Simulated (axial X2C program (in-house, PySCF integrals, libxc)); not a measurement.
Relativistic diatomic calculation, with input and output: AtAs⁺

System: AtAs⁺, single determinant with Ω = 1/2.
Method: PBE0, two-component X2C with atomic mean-field Coulomb and Gaunt terms, At dyall-cv3z, As dyall-cv3z (cores contracted) (axial X2C program (in-house, PySCF integrals, libxc)).

## Input
```
{"zs": [85, 33], "q": 1, "bas": ["dyall-cv3z", "dyall-cv3z"], "levels": ["PBE0", "HF", "TPSSh"], "cc": true, "r0": 2.68, "thr": -1.0, "nmax": 90, "npts": 10, "nst": 2, "ntry": 6}
```

The line is the task of a batch: nuclear charges, charge, bases, the levels to run, a first guess of the distance and further settings. This report covers PBE0 with spin-orbit coupling. The log is that of the reference distance 2.519 Å, started from orbitals converged before.

Launched within a batch (the task file carries these settings):
```bash
python <driver script> task.json out
```

## The program's output
```
two-component X2C + atomic mean field  PBE0
basis functions 251  fitting functions 1408  grid points 5806
iter        total energy     max residual
   1     -25144.256795946     4.96e-06
   2     -25144.256795948     4.07e-06
   3     -25144.256795949     3.70e-06
converged
one-electron -35499.06170526  Coulomb 10294.29887143  exact exchange -124.28701614  xc functional -380.68984582  nuclear repulsion 589.25846631  atomic mean-field constant -23.77556647
```

## The points of the curve

| R (Å) | E (hartree) | dipole (D; origin at the first atom, positive when the second is positive) | highest filled (eV) | lowest empty (eV) |
| --- | --- | --- | --- | --- |
| 2.292 | −25144.242954 | 4.11 | −12.29 | −9.73 |
| 2.368 | −25144.251727 | 4.45 | −12.39 | −9.84 |
| 2.443 | −25144.255916 | 4.77 | −12.48 | −9.94 |
| 2.519 | −25144.256796 | 5.06 | −12.56 | −10.03 |
| 2.607 | −25144.254932 | 5.35 | −12.62 | −10.11 |
| 2.695 | −25144.251065 | 5.58 | −12.66 | −10.16 |

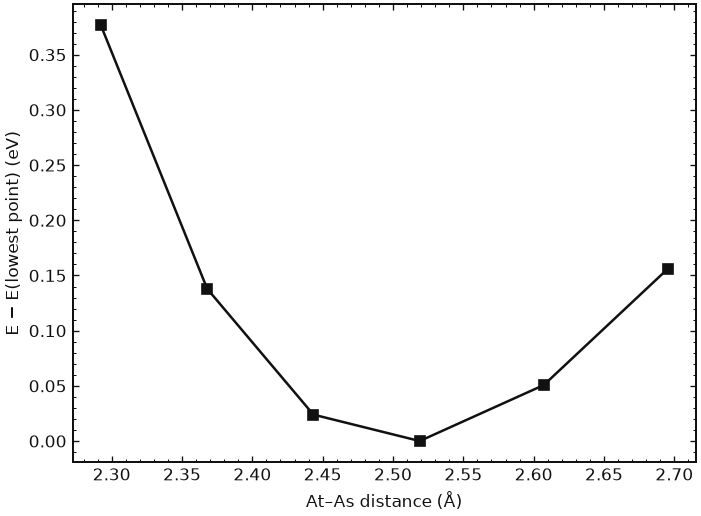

Figure 1. Energy at 6 bond lengths, for one set of occupations held fixed; the line joins the points. A polynomial of degree 4 through 6 points gives rₑ = 2.505 Å, ωₑ = 240.8 cm⁻¹, ωₑxₑ = 0.83 cm⁻¹ and Bₑ = 0.04863 cm⁻¹. The minimum lies 2.86 eV below At⁺ + As, each computed as one determinant at the same level.

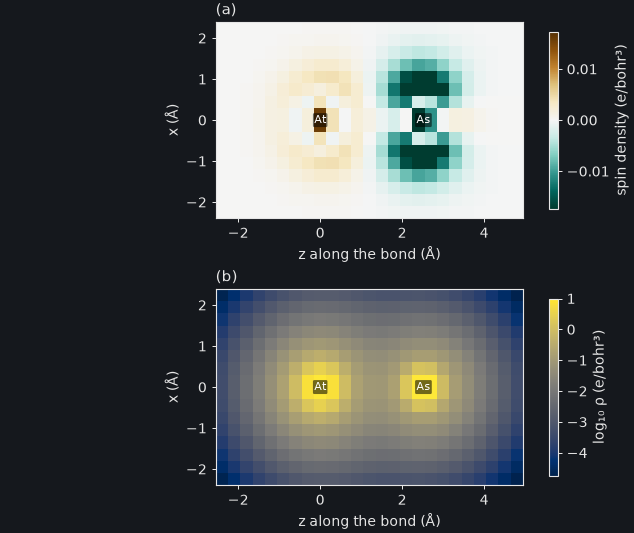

Figure 2. (a) spin density; (b) electron density on a logarithmic scale, in a plane that holds the axis, at 2.52 Å, on points 0.3 Å apart (one half computed, the other mirrored); the structure near the nuclei is finer than these points.

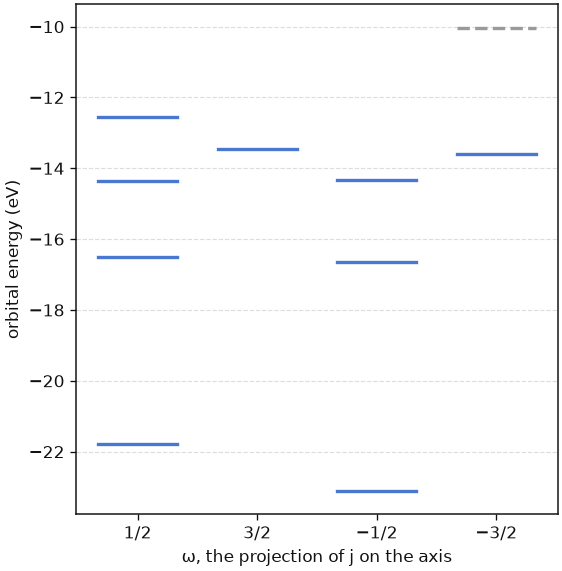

Figure 3. Orbital energies near the frontier at 2.52 Å, filled (solid) and empty (dashed). The highest filled spinor (1/2; 72 % As p, 24 % At p) lies at −12.56 eV, the lowest empty one (−3/2; 50 % At p, 46 % As p) at −10.03 eV.

## Summary

- outcome: converged
- bond length rₑ: 2.505 Å
- ωₑ: 240.8 cm⁻¹
- energy at the minimum: −25144.25684 hartree
- depth below the fragments: 2.86 eV
- hardware: 1 thread of Intel Xeon (Granite Rapids), 64 GiB of memory available, shared host
- wall time: 10 s

## Notes

To bear in mind: 6 of the 10 points asked for were kept.
